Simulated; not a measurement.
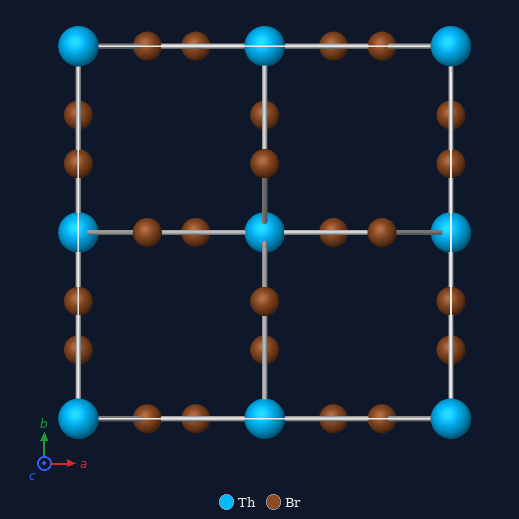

This ball-and-stick model is shown along the c axis. The conventional unit cell is outlined; an atom on or near a face, edge or corner is repeated at each equivalent position.

Cell parameters: a = 9.00 Å, b = 9.00 Å, c = 8.49 Å, α = 90.00°, β = 90.00°, γ = 90.00°.

Bonds shown: Br–Th up to 3.63 Å (cut-off distances).

The composition is ThBr4.

> State the lattice type.

Body-centred tetragonal.

> What does the coordination shell of Th look like?

Eight Br at about 2.9 to 3.1 Å.

> Describe the environment of the Br atoms.

Each Br has two Th in a bent arrangement at about 2.9 to 3.1 Å.

> How do the bonded atoms link up through the crystal?

The bonds build a three-dimensional framework.

Its origin is a structure type known for this compound. It was relaxed with DFT PBEsol, scalar-relativistic, plane waves, PAW under a constraint or pressure on the cell, so some stress remains.

Cost: the PBEsol fixed-volume relaxation behind this (10 atoms in its input) took 10 s of wall time on 8 threads of Arm Neoverse V1. The host was shared with other jobs. The program was a development build.
